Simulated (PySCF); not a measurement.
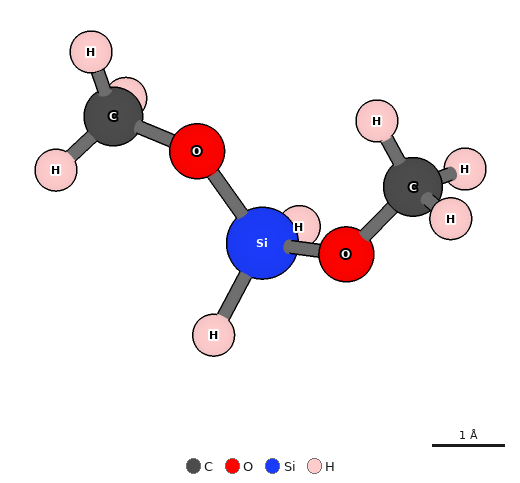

Starting structure of C$_{2}$H$_{8}$O$_{2}$Si. Style: ball-and-stick. Shown at a tilt.

The start comes from GFN2-xTB.

These are results of PBE0-D3(BJ)/def2-SVP geometry optimisation, gas phase in PySCF 2.14.0, density-fitted response routines, not measurements.

```xyz
13

C     2.2656    0.4520    0.0994
O     0.8828    0.4254   -0.0729
Si    0.0033   -0.5274   -1.0527
O    -1.5325   -0.0595   -0.9210
C    -2.3291    0.0972    0.2156
H     2.7651    0.7314   -0.8311
H     2.4966    1.1910    0.8677
H     2.6413   -0.5248    0.4138
H     0.2322   -0.2814   -2.4678
H     0.2161   -1.9259   -0.6609
H    -3.2621    0.5720   -0.0925
H    -1.8318    0.7246    0.9581
H    -2.5519   -0.8740    0.6653
```

> What does the optimiser find from here?

The atom that moves furthest after the best rigid fit is H13 (0.62 Å). Largest moves by element: H 0.62 Å, O 0.55 Å, Si 0.27 Å, C 0.17 Å. Some distances before and after: Si3–O4 1.611 → 1.651 Å, Si3–H10 1.468 → 1.500 Å, O2–Si3 1.625 → 1.656 Å, Si3–H9 1.454 → 1.484 Å. Bond angles that change, for instance: Si3–O4–C5 130.0° → 124.0°, O4–Si3–H9 100.4° → 105.1°, O2–Si3–O4 107.2° → 109.7°. Among other motions, groups turn about O2–Si3 by about 45°, C1–O2 by about 35°. After 18 geometry steps the energy has fallen by 12.8 kJ/mol. The largest force component goes from 1.3 to 0.014 eV/Å.

The structure at the end:

```xyz
13

C     2.1314    0.4074    0.1664
O     0.9694    0.6683   -0.5630
Si   -0.0440   -0.4184   -1.2949
O    -1.6144    0.0003   -1.0016
C    -2.1731    0.0964    0.2798
H     3.0319    0.5194   -0.4628
H     2.2111    1.1255    0.9983
H     2.1418   -0.6126    0.5946
H     0.0954   -0.3894   -2.7718
H     0.2696   -1.7702   -0.7250
H    -3.2635    0.2103    0.1836
H    -1.7810    0.9702    0.8285
H    -1.9789   -0.8066    0.8891
```

The end point in the same view:

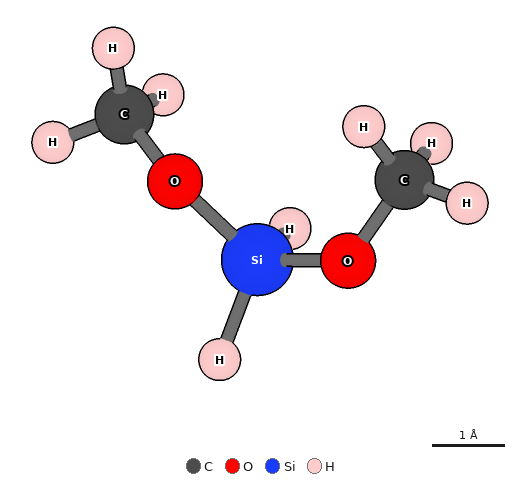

Cost: the PBE0-D3(BJ)/def2-SVP geometry optimisation behind this (13 atoms in its input) took 73 s (wall time) on one thread (processor not recorded).
